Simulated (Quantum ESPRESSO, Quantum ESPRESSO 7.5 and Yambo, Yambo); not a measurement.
## A GW chain in Yambo: AlN (honeycomb monolayer)

How does a plane-wave GW calculation on AlN (honeycomb monolayer) run from the first input to the gap?

Main program and level: Quantum ESPRESSO 7.5 and Yambo 5.3.0; PBE and many-body steps on it, plane waves.

### Step 1. The starting structure

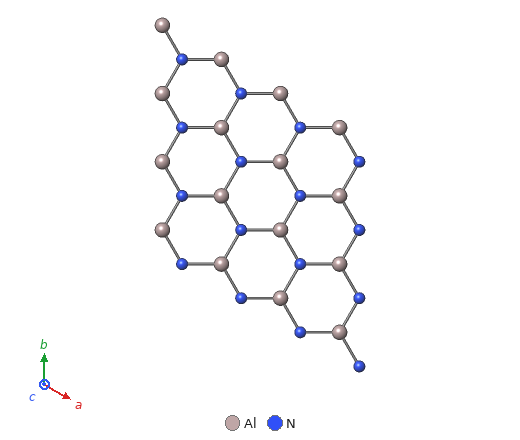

The starting structure, seen from above (aluminium light grey, nitrogen blue). 4×4×1 cells are drawn.

The cell holds 2 atoms: 1 Al and 1 N. Its edges and angles: a = 3.127 Å, b = 3.127 Å, c = 14.000 Å, α = 90.0°, β = 90.0°, γ = 120.0°. Vacuum lies along c.

The structure was relaxed with PBE. The runs that relaxed it are not among those shown.

### Step 2. Ground state

This step: Quantum ESPRESSO 7.5; DFT, PBE, plane waves, norm-conserving pseudopotentials.

The ground-state density comes first.

The input, pw.in:

```
&control
  calculation = 'scf'
  prefix = 'x'
  outdir = 'o'
  pseudo_dir = 'pseudo'
/
&system
  ibrav = 0
  nat = 2
  ntyp = 2
  ecutwfc = 72.0
  nbnd = 9
  force_symmorphic = .true.
/
&electrons
  conv_thr = 1e-10
  electron_maxstep = 80
  mixing_beta = 0.5
/
ATOMIC_SPECIES
  Al 26.982 Al.upf
  N 14.007 N.upf
CELL_PARAMETERS angstrom
  3.1271796617 0.0000000001 0.0000000000
  -1.5635898309 2.7082170292 0.0000000000
  0.0000000000 0.0000000000 14.0000000000
ATOMIC_POSITIONS crystal
  Al 0.3333333333 0.6666666667 0.5000000000
  N 0.6666666667 0.3333333333 0.5000000000
K_POINTS automatic
  12 12 1 0 0 0
```

Started as:

```console
$ OMP_NUM_THREADS=1 mpirun -n 4 pw.x -nk 4 -in pw.in > pw.out
```

The log of the run:

```text
Program PWSCF v.7.5 starts

     This program is part of the open-source Quantum ESPRESSO suite
     for quantum simulation of materials; please cite
         "P. Giannozzi et al., J. Phys.:Condens. Matter 21 395502 (2009);
         "P. Giannozzi et al., J. Phys.:Condens. Matter 29 465901 (2017);
         "P. Giannozzi et al., J. Chem. Phys. 152 154105 (2020);
     in publications or presentations arising from this work. More details at
     Message from routine setup:
     using ibrav=0 with symmetry is DISCOURAGED, use correct ibrav instead

     G-vector sticks info

     bravais-lattice index     =            0
     lattice parameter (alat)  =       5.9095  a.u.
     unit-cell volume          =     800.1307 (a.u.)^3
     number of atoms/cell      =            2
     number of atomic types    =            2
     number of electrons       =         8.00
     number of Kohn-Sham states=            9
     kinetic-energy cutoff     =      72.0000  Ry
     charge density cutoff     =     288.0000  Ry
     scf convergence threshold =      1.0E-10
     mixing beta               =       0.5000
     number of iterations used =            8  plain     mixing
     Exchange-correlation= PBE
                           (   1   4   3   4   0   0   0)

     celldm(1)=   5.909513  celldm(2)=   0.000000  celldm(3)=   0.000000
     celldm(4)=   0.000000  celldm(5)=   0.000000  celldm(6)=   0.000000

     crystal axes: (cart. coord. in units of alat)
               a(1) = (   1.000000   0.000000   0.000000 )
               a(2) = (  -0.500000   0.866025   0.000000 )
               a(3) = (   0.000000   0.000000   4.476877 )

     reciprocal axes: (cart. coord. in units 2 pi/alat)
               b(1) = (  1.000000  0.577350 -0.000000 )
               b(2) = ( -0.000000  1.154701  0.000000 )
               b(3) = (  0.000000 -0.000000  0.223370 )
     Pseudo is Norm-conserving + core correction, Zval =  3.0
     Generated using ONCVPSP code by D. R. Hamann
     Using radial grid of 1876 points,  6 beta functions with:
     Pseudo is Norm-conserving + core correction, Zval =  5.0
     Generated using ONCVPSP code by D. R. Hamann
     Using radial grid of 1058 points,  4 beta functions with:
     Al                3.00    26.98200     Al( 1.00)
     N                 5.00    14.00700     N ( 1.00)

     12 Sym. Ops. (no inversion) found

   Cartesian axes

     site n.     atom                  positions (alat units)
         1        Al     tau(   1) = (  -0.0000000   0.5773503   2.2384387  )
         2        N      tau(   2) = (   0.5000000   0.2886751   2.2384387  )

     number of k points=    19
                       cart. coord. in units 2pi/alat
        k(    1) = (   0.0000000   0.0000000   0.0000000), wk =   0.0138889
        k(    2) = (  -0.0000000   0.0962250   0.0000000), wk =   0.0833333
        k(    3) = (  -0.0000000   0.1924501   0.0000000), wk =   0.0833333
        k(    4) = (  -0.0000000   0.2886751   0.0000000), wk =   0.0833333
        k(    5) = (  -0.0000000   0.3849002   0.0000000), wk =   0.0833333
        k(    6) = (  -0.0000000   0.4811252   0.0000000), wk =   0.0833333
        k(    7) = (   0.0000000  -0.5773503   0.0000000), wk =   0.0416667
        k(    8) = (   0.0833333   0.1443376   0.0000000), wk =   0.0833333
        k(    9) = (   0.0833333   0.2405626   0.0000000), wk =   0.1666667
        k(   10) = (   0.0833333   0.3367877   0.0000000), wk =   0.1666667
     [... 7 further rows ...]
        k(   18) = (   0.2500000   0.5292377   0.0000000), wk =   0.1666667
        k(   19) = (   0.3333333   0.5773503   0.0000000), wk =   0.0277778

     Dense  grid:    65915 G-vectors     FFT dimensions: (  32,  32, 144)

     Initial potential from superposition of free atoms

     starting charge       7.9975, renormalised to       8.0000
     Starting wfcs are    8 randomized atomic wfcs +    1 random wfcs

     per-process dynamical memory:    43.2 Mb

     Self-consistent Calculation

     iteration #  1     ecut=    72.00 Ry     beta= 0.50

     total energy              =     -25.20359730 Ry
     estimated scf accuracy    <       0.97464577 Ry

     iteration #  2     ecut=    72.00 Ry     beta= 0.50

     total energy              =     -25.47189262 Ry
     estimated scf accuracy    <       0.23353544 Ry

     iteration #  3     ecut=    72.00 Ry     beta= 0.50

     total energy              =     -25.50982203 Ry
     estimated scf accuracy    <       0.01020104 Ry

     iteration #  4     ecut=    72.00 Ry     beta= 0.50

     total energy              =     -25.51193472 Ry
     estimated scf accuracy    <       0.00643442 Ry

     iteration #  5     ecut=    72.00 Ry     beta= 0.50

     total energy              =     -25.51182082 Ry
     estimated scf accuracy    <       0.00063093 Ry

     iteration #  6     ecut=    72.00 Ry     beta= 0.50

     total energy              =     -25.51198851 Ry
     estimated scf accuracy    <       0.00018324 Ry

     iteration #  7     ecut=    72.00 Ry     beta= 0.50

     total energy              =     -25.51202034 Ry
     estimated scf accuracy    <       0.00000055 Ry

     iteration #  8     ecut=    72.00 Ry     beta= 0.50

     total energy              =     -25.51202141 Ry
     estimated scf accuracy    <       0.00000110 Ry

     iteration #  9     ecut=    72.00 Ry     beta= 0.50

     total energy              =     -25.51202142 Ry
     estimated scf accuracy    <       0.00000016 Ry

     iteration # 10     ecut=    72.00 Ry     beta= 0.50

     total energy              =     -25.51202146 Ry
     estimated scf accuracy    <          3.8E-09 Ry

     iteration # 11     ecut=    72.00 Ry     beta= 0.50

     total energy              =     -25.51202146 Ry
     estimated scf accuracy    <          1.2E-09 Ry

     iteration # 12     ecut=    72.00 Ry     beta= 0.50

     total energy              =     -25.51202146 Ry
     estimated scf accuracy    <          5.2E-10 Ry

     iteration # 13     ecut=    72.00 Ry     beta= 0.50

     End of self-consistent calculation

          k = 0.0000 0.0000 0.0000 (  8153 PWs)   bands (ev):

   -16.7954  -5.3911  -3.8420  -3.8420  -0.2256   1.8485   2.2442   3.9986
     4.2949

          k =-0.0000 0.0962 0.0000 (  8173 PWs)   bands (ev):

   -16.7212  -5.2959  -4.2252  -3.8983   0.0347   1.9527   2.4092   4.1940
     4.3563

          k =-0.0000 0.1925 0.0000 (  8202 PWs)   bands (ev):

   -16.5086  -5.1068  -5.0191  -4.0463   0.6308   2.2378   2.8748   4.5092
     4.7090

          k =-0.0000 0.2887 0.0000 (  8228 PWs)   bands (ev):

     [... further k-points ...]

     highest occupied, lowest unoccupied level (ev):    -3.1322   -0.2256

!    total energy              =     -25.51202146 Ry
     estimated scf accuracy    <          4.8E-13 Ry

     The total energy is the sum of the following terms:
     one-electron contribution =     -91.84504410 Ry
     hartree contribution      =      48.13245948 Ry
     xc contribution           =      -8.35612357 Ry
     ewald contribution        =      26.55668672 Ry

     convergence has been achieved in  13 iterations

     XML data file, charge density, pseudopotentials, collected wavefunctions

=------------------------------------------------------------------------------=
   JOB DONE.
=------------------------------------------------------------------------------=
```

It took 8.1 s on 4 MPI ranks of Arm Neoverse V1, shared host; peak memory 0.33 GiB; 32 s of CPU time.

This step gave:

```
total energy               : -347.1087 eV
gap                        : 2.907 eV
k of the valence top       : 0.3333, 0.3333, 0
k of the conduction bottom : 0, 0, 0
least direct gap           : 3.616 eV
```

The gap is indirect, with the least direct gap 0.71 eV higher.

### Step 3. Bands along the symmetry lines

Levels along a band path, at the cheap level, show where the edges lie and whether the meshes to come will hold them.

The input, pw.in:

```
&control
  calculation = 'bands'
  prefix = 'x'
  outdir = 'o'
  pseudo_dir = 'pseudo'
/
&system
  ibrav = 0
  nat = 2
  ntyp = 2
  ecutwfc = 72.0
  nbnd = 10
  force_symmorphic = .true.
/
&electrons
  conv_thr = 1e-9
  electron_maxstep = 80
  diago_full_acc = .true.
  diago_thr_init = 5e-6
/
ATOMIC_SPECIES
  Al 26.982 Al.upf
  N 14.007 N.upf
CELL_PARAMETERS angstrom
  3.1271796617 0.0000000001 0.0000000000
  -1.5635898309 2.7082170292 0.0000000000
  0.0000000000 0.0000000000 14.0000000000
ATOMIC_POSITIONS crystal
  Al 0.3333333333 0.6666666667 0.5000000000
  N 0.6666666667 0.3333333333 0.5000000000
K_POINTS crystal
  25
  0.00000000 0.00000000 0.00000000 1
  0.06250000 0.00000000 0.00000000 1
  0.12500000 0.00000000 0.00000000 1
  0.18750000 0.00000000 0.00000000 1
  0.25000000 0.00000000 0.00000000 1
  0.31250000 0.00000000 0.00000000 1
  0.37500000 0.00000000 0.00000000 1
  0.43750000 0.00000000 0.00000000 1
  0.50000000 0.00000000 0.00000000 1
  0.47916667 0.04166667 0.00000000 1
  0.45833333 0.08333333 0.00000000 1
  0.43750000 0.12500000 0.00000000 1
  0.41666666 0.16666666 0.00000000 1
  0.39583333 0.20833333 0.00000000 1
  0.37500000 0.25000000 0.00000000 1
  0.35416666 0.29166666 0.00000000 1
  0.33333333 0.33333333 0.00000000 1
  0.29166666 0.29166666 0.00000000 1
  0.25000000 0.25000000 0.00000000 1
  0.20833333 0.20833333 0.00000000 1
  0.16666666 0.16666666 0.00000000 1
  0.12500000 0.12500000 0.00000000 1
  0.08333333 0.08333333 0.00000000 1
  0.04166667 0.04166667 0.00000000 1
  0.00000000 0.00000000 0.00000000 1
```

The log of the run:

```text
[banner, memory and clock lines left out]
Program PWSCF v.7.5 starts

     Atomic positions and unit cell read from directory:
     o/x.save/

     Message from routine setup:
     using ibrav=0 with symmetry is DISCOURAGED, use correct ibrav instead

     G-vector sticks info

     bravais-lattice index     =            0
     lattice parameter (alat)  =       5.9095  a.u.
     unit-cell volume          =     800.1307 (a.u.)^3
     number of atoms/cell      =            2
     number of atomic types    =            2
     number of electrons       =         8.00
     number of Kohn-Sham states=           10
     kinetic-energy cutoff     =      72.0000  Ry
     charge density cutoff     =     288.0000  Ry
     Exchange-correlation= PBE
                           (   1   4   3   4   0   0   0)

     celldm(1)=   5.909513  celldm(2)=   0.000000  celldm(3)=   0.000000
     celldm(4)=   0.000000  celldm(5)=   0.000000  celldm(6)=   0.000000

     crystal axes: (cart. coord. in units of alat)
               a(1) = (   1.000000   0.000000   0.000000 )
               a(2) = (  -0.500000   0.866025   0.000000 )
               a(3) = (   0.000000   0.000000   4.476877 )

     reciprocal axes: (cart. coord. in units 2 pi/alat)
               b(1) = (  1.000000  0.577350 -0.000000 )
               b(2) = ( -0.000000  1.154701  0.000000 )
               b(3) = (  0.000000 -0.000000  0.223370 )
     Pseudo is Norm-conserving + core correction, Zval =  3.0
     Generated using ONCVPSP code by D. R. Hamann
     Using radial grid of 1876 points,  6 beta functions with:
     Pseudo is Norm-conserving + core correction, Zval =  5.0
     Generated using ONCVPSP code by D. R. Hamann
     Using radial grid of 1058 points,  4 beta functions with:
     Al                3.00    26.98200     Al( 1.00)
     N                 5.00    14.00700     N ( 1.00)

     12 Sym. Ops. (no inversion) found

   Cartesian axes

     site n.     atom                  positions (alat units)
         1        Al     tau(   1) = (  -0.0000000   0.5773503   2.2384387  )
         2        N      tau(   2) = (   0.5000000   0.2886751   2.2384387  )

     number of k points=    25
                       cart. coord. in units 2pi/alat
        k(    1) = (   0.0000000   0.0000000   0.0000000), wk =   0.0800000
        k(    2) = (   0.0625000   0.0360844   0.0000000), wk =   0.0800000
        k(    3) = (   0.1250000   0.0721688   0.0000000), wk =   0.0800000
[...]
[... 13 further rows ...]
        k(   24) = (   0.0416667   0.0721688   0.0000000), wk =   0.0800000
        k(   25) = (   0.0000000   0.0000000   0.0000000), wk =   0.0800000

     Dense  grid:    65915 G-vectors     FFT dimensions: (  32,  32, 144)

     The potential is recalculated from file :
     o/x.save/charge-density

     Starting wfcs are    8 randomized atomic wfcs +    2 random wfcs

     Band Structure Calculation

     End of band structure calculation

          k = 0.0000 0.0000 0.0000 (  8153 PWs)   bands (ev):

   -16.7954  -5.3911  -3.8420  -3.8420  -0.2256   1.8485   2.2442   3.9986
     4.2950   7.0151

          k = 0.0625 0.0361 0.0000 (  8169 PWs)   bands (ev):

   -16.7534  -5.3374  -4.0656  -3.8741  -0.0731   1.9076   2.3377   4.1099
     4.3301   7.0921

          k = 0.1250 0.0722 0.0000 (  8204 PWs)   bands (ev):

   -16.6307  -5.1790  -4.6302  -3.9635   0.3066   2.0771   2.6078   4.4219
     4.4255   7.1871

[...]
k = 0.0417 0.0722 0.0000 (  8186 PWs)   bands (ev):

   -16.7396  -5.3196  -4.1337  -3.8864  -0.0258   1.9270   2.3685   4.1464
     4.3415   7.1153

          k = 0.0000 0.0000 0.0000 (  8153 PWs)   bands (ev):

   -16.7954  -5.3911  -3.8420  -3.8420  -0.2256   1.8485   2.2442   3.9986
     4.2949   7.0151

     XML data file, pseudopotentials, collected wavefunctions
```

Elapsed: 4.6 s, on 4 MPI ranks; peak memory 0.27 GiB; 18 s of CPU time.

This step gave:

```
gap                        : 2.907 eV
k of the valence top       : 0.3333, 0.3333, 0
k of the conduction bottom : 0, 0, 0
least direct gap           : 3.616 eV
```

The gap is 2.907 eV, as in the run before at this level.

Electronic bands along the path, in eV, zero at the top of the highest filled band; v1 is the highest filled band, c1 the lowest empty one:

| point | v4 | v3 | v2 | v1 | c1 | c2 | c3 | c4 |
| --- | --- | --- | --- | --- | --- | --- | --- | --- |
| Γ | -13.66 | -2.26 | -0.71 | -0.71 | 2.91 | 4.98 | 5.38 | 7.13 |
| M | -12.28 | -4.83 | -1.45 | -0.29 | 5.31 | 6.14 | 8.31 | 9.56 |
| K | -12.09 | -3.83 | -3.61 | 0.00 | 6.01 | 8.08 | 8.31 | 9.15 |
| Γ | -13.66 | -2.26 | -0.71 | -0.71 | 2.91 | 4.98 | 5.38 | 7.13 |

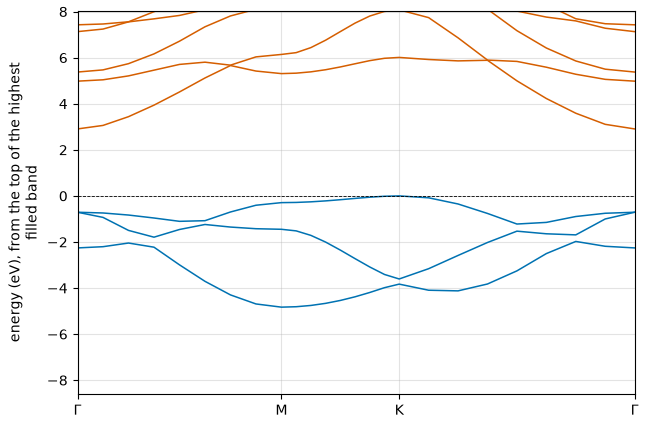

Electronic bands along the path; lines of filled and empty bands in two colours.

### Step 4. Empty states on the mesh, 9×9×1 mesh, 59 bands

The sums over transitions need many empty states on a uniform mesh; this step solves for them.

The input, pw.in:

```
&control
  calculation = 'nscf'
  prefix = 'x'
  outdir = 'o'
  pseudo_dir = 'pseudo'
/
&system
  ibrav = 0
  nat = 2
  ntyp = 2
  ecutwfc = 72.0
  nbnd = 59
  force_symmorphic = .true.
/
&electrons
  conv_thr = 1e-9
  electron_maxstep = 80
  diago_full_acc = .true.
  diago_thr_init = 5e-6
/
ATOMIC_SPECIES
  Al 26.982 Al.upf
  N 14.007 N.upf
CELL_PARAMETERS angstrom
  3.1271796617 0.0000000001 0.0000000000
  -1.5635898309 2.7082170292 0.0000000000
  0.0000000000 0.0000000000 14.0000000000
ATOMIC_POSITIONS crystal
  Al 0.3333333333 0.6666666667 0.5000000000
  N 0.6666666667 0.3333333333 0.5000000000
K_POINTS automatic
  9 9 1 0 0 0
```

The log of the run:

```text
[banner, memory and clock lines left out]
Program PWSCF v.7.5 starts

     Atomic positions and unit cell read from directory:
     o/x.save/

     Message from routine setup:
     using ibrav=0 with symmetry is DISCOURAGED, use correct ibrav instead

     G-vector sticks info

     bravais-lattice index     =            0
     lattice parameter (alat)  =       5.9095  a.u.
     unit-cell volume          =     800.1307 (a.u.)^3
     number of atoms/cell      =            2
     number of atomic types    =            2
     number of electrons       =         8.00
     number of Kohn-Sham states=           59
     kinetic-energy cutoff     =      72.0000  Ry
     charge density cutoff     =     288.0000  Ry
     Exchange-correlation= PBE
                           (   1   4   3   4   0   0   0)

     celldm(1)=   5.909513  celldm(2)=   0.000000  celldm(3)=   0.000000
     celldm(4)=   0.000000  celldm(5)=   0.000000  celldm(6)=   0.000000

     crystal axes: (cart. coord. in units of alat)
               a(1) = (   1.000000   0.000000   0.000000 )
               a(2) = (  -0.500000   0.866025   0.000000 )
               a(3) = (   0.000000   0.000000   4.476877 )

     reciprocal axes: (cart. coord. in units 2 pi/alat)
               b(1) = (  1.000000  0.577350 -0.000000 )
               b(2) = ( -0.000000  1.154701  0.000000 )
               b(3) = (  0.000000 -0.000000  0.223370 )
     Pseudo is Norm-conserving + core correction, Zval =  3.0
     Generated using ONCVPSP code by D. R. Hamann
     Using radial grid of 1876 points,  6 beta functions with:
     Pseudo is Norm-conserving + core correction, Zval =  5.0
     Generated using ONCVPSP code by D. R. Hamann
     Using radial grid of 1058 points,  4 beta functions with:
     Al                3.00    26.98200     Al( 1.00)
     N                 5.00    14.00700     N ( 1.00)

     12 Sym. Ops. (no inversion) found

   Cartesian axes

     site n.     atom                  positions (alat units)
         1        Al     tau(   1) = (  -0.0000000   0.5773503   2.2384387  )
         2        N      tau(   2) = (   0.5000000   0.2886751   2.2384387  )

     number of k points=    12
                       cart. coord. in units 2pi/alat
        k(    1) = (   0.0000000   0.0000000   0.0000000), wk =   0.0246914
        k(    2) = (  -0.0000000   0.1283001   0.0000000), wk =   0.1481481
        k(    3) = (  -0.0000000   0.2566001   0.0000000), wk =   0.1481481
[...]
k(   11) = (   0.2222222   0.5132002   0.0000000), wk =   0.2962963
        k(   12) = (   0.3333333   0.5773503   0.0000000), wk =   0.0493827

     Dense  grid:    65915 G-vectors     FFT dimensions: (  32,  32, 144)

     The potential is recalculated from file :
     o/x.save/charge-density

     Starting wfcs are    8 randomized atomic wfcs +   51 random wfcs

     Band Structure Calculation

     End of band structure calculation

          k = 0.0000 0.0000 0.0000 (  8153 PWs)   bands (ev):

   -16.7954  -5.3911  -3.8420  -3.8420  -0.2256   1.8485   2.2442   3.9986
     4.2949   7.0151   7.3744   8.8440   8.8440  11.0825  11.7513  14.2890
    14.9142  14.9142  17.3960  18.2186  18.4900  18.4900  19.2424  20.4677
[...]
28.7651  29.3109  30.6718

          k =-0.0000 0.1283 0.0000 (  8196 PWs)   bands (ev):

[...]
29.2608  29.3353  29.4170

          k =-0.0000 0.2566 0.0000 (  8220 PWs)   bands (ev):

[...]
25.5392  25.7583  27.1050  27.3228  27.4623  27.4965  27.5017  27.6559
    28.4759  28.6579  28.6976  28.8387  29.2494  29.2814  29.7455  30.6164
    31.1411  31.7191  31.7687

          k =-0.0000 0.3849 0.0000 (  8244 PWs)   bands (ev):

     [... further k-points ...]

     highest occupied, lowest unoccupied level (ev):    -3.1322   -0.2256

     XML data file, pseudopotentials, collected wavefunctions
```

The job ended after 11 s (4 MPI ranks; peak memory 0.4 GiB; 43 s of CPU time).

Numbers from this step:

* gap: 2.907 eV
* k of the valence top: 0.3333, 0.3333, 0
* k of the conduction bottom: 0, 0, 0
* least direct gap: 3.616 eV
* k points computed: 12
* lowest point of the top converged band, above the valence top: 32.55 eV

On this mesh the gap is 2.907 eV.

(Part 1 of 2 ends here.)

[Paths, hosts, dates, memory and timing lines, banners, echoed tables and standing remarks are left out of the program output.]

[Logs are printed without paths, hosts, clocks, repeated set-up lines and the standing remarks that a program may print on its own settings, such as how far it seeks lower states.]

[Runs of the session that timed out or met a known fault of the program may be left out.]

[Hosts, paths, dates, database ids (printed as entryN), source tags and the programs' standing remarks are cut or masked in the printed files.]
